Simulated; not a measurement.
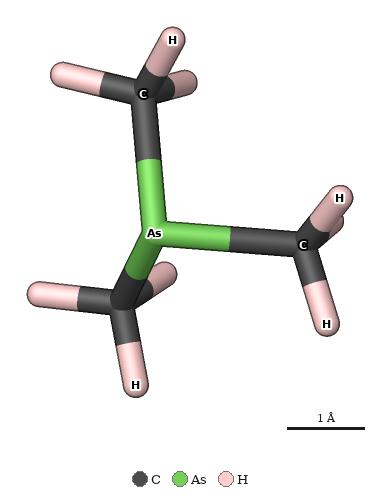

**Figure 1.** The input geometry (stick view, seen at a tilt). Bond lengths as drawn: As–C 1.93 Å and C–H 1.08 Å.

Run report: C3H9As (charge +1), single-point calculation

C3H9As, charge +1, multiplicity 2, computed with HF/STO-3G, UHF.

The geometry was optimised with HF/STO-3G.

Input file
```yaml
crystal:
  periodic: [false, false, false]
  atoms:
    - {symbol: C, position_ang: [-0.566802, 1.410746, -0.710198]}
    - {symbol: As, position_ang: [0.589218, -0.136168, -0.818288]}
    - {symbol: C, position_ang: [1.395238, 0.034686, 0.931609]}
    - {symbol: C, position_ang: [-0.734428, -1.467148, -0.351966]}
    - {symbol: H, position_ang: [0.015119, 2.322264, -0.765429]}
    - {symbol: H, position_ang: [-1.138269, 1.434423, 0.210330]}
    - {symbol: H, position_ang: [-1.265645, 1.419070, -1.537299]}
    - {symbol: H, position_ang: [0.657528, 0.174900, 1.713038]}
    - {symbol: H, position_ang: [1.970836, -0.850744, 1.170871]}
    - {symbol: H, position_ang: [2.071615, 0.879962, 0.955472]}
    - {symbol: H, position_ang: [-0.261365, -2.424874, -0.174424]}
    - {symbol: H, position_ang: [-1.441283, -1.597434, -1.161860]}
    - {symbol: H, position_ang: [-1.291763, -1.199653, 0.538163]}
basis:
  gaussian: {orbitals: STO-3G}
total_charge: 1
magnetization: {spin_polarized: true, initial_magnetization: 1}
hamiltonian: {xc: hf}
```

Command:
```bash
dft run molecule.yaml --threads 1 --pin off --max-ram 3480MiB --events-out events.jsonl --progress --plain --runs-dir runs
```

Log
```
Functional definition: HF
  name "HF"
  exchange = exact_x
  correlation = 0
510 factors; integrals over basis functions are off by at most 3.0e-5 eV
mean field evaluation 1: about -63308.0232 eV, gradient 8.8e0 eV
mean field evaluation 2: about -63308.1483 eV, gradient 8.8e0 eV
mean field evaluation 4: about -63308.9117 eV, gradient 8.1e-1 eV
mean field evaluation 8: about -63308.9245 eV, gradient 7.6e-3 eV
mean field -63308.92452933 eV, -2326.5600641225 hartree, gradient 1.7e-5 eV, S^2 0.752009; 0 other end points of the search recorded, 0 dependent functions left out
reference -63308.92452933 eV, -2326.5600641225 hartree; 30, 29 occupied and 12, 13 virtual orbitals, 510 factors
Total energy: -63308.92452933 eV, -2326.5600641225 hartree
```

Results in brief

- outcome: converged
- total energy: −2326.560064 hartree
- basis functions: 42
- ⟨S²⟩: 0.752
- SCF solution under orbital rotations: stable
- hardware: 1 thread of Arm Neoverse V1, 24 GiB of memory available, shared host
- wall time: 0.58 s
- peak memory: 0.096 GiB
